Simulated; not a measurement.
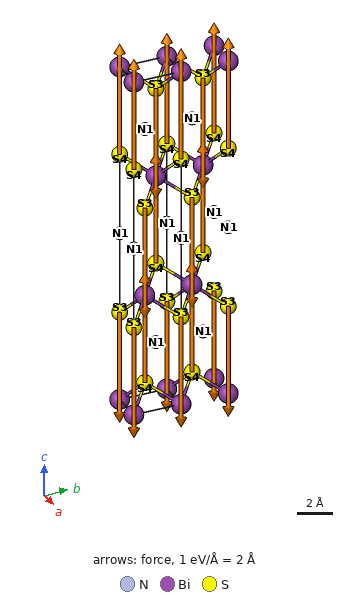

Starting geometry of crystalline BiS2N (a generated structure, set up in R-3m) with the computed forces as orange arrows. A ball-and-stick model of the conventional cell (3 times the calculation's cell), repeated 1 × 2 × 1 with one cell outlined, seen slightly off an axis. Lengths and directions refer to the drawn axes.

The start is a swapped structure.

The calculation used DFT, PAW plane waves, r2SCAN. Settings: plane-wave cutoff 500 eV; k-point mesh 7 × 7 × 7; occupations methfessel paxton; smearing width 0.0203 eV; no spin polarisation; cell and atoms relaxed; force threshold 0.03 eV/Å; at most 40 steps.

> Is this structure relaxed? If not, where do the atoms go?

It isn't relaxed: the largest force vector, on S atoms, is 3.34 eV/Å. The atoms end up moving mostly along the starting forces (cosine between the two patterns 1.00). The largest moves relative to the cell, 0.45 Å, are those of S atoms. N and Bi stay in place. The volume changes by −12.6 %, with a = b 3.761 → 3.880 Å (+3.2 %), c 20.043 → 16.459 Å (−17.9 %). Among the contacts that change: N–S 2.898 → 2.506 Å, Bi–S 2.595 → 2.765 Å. Among the angles between lasting bonds that change: S–Bi–S 92.9° → 89.1°, S–Bi–S 87.1° → 90.9°, Bi–S–Bi 92.9° → 89.1°. The space group stays R-3m (No. 166). The energy falls by 1.971 eV per cell of the calculation in 8 accepted moves (12 points after the start). The largest force component goes from 3.3 to 0.006 eV/Å. The pressure goes from 7.17 to 0.02 GPa. The line search rejected the trial steps at points 6, 8 of the run, counted from 0. At 2 points the geometry stayed and the basis and grid were re-selected for the new cell (energy shift of 1.0 meV per cell of the calculation at most each time). Cost: 42 s on 2 threads of AMD EPYC 9R45 96-Core Processor (Zen 5) (shared host), peak memory 0.7 GiB.
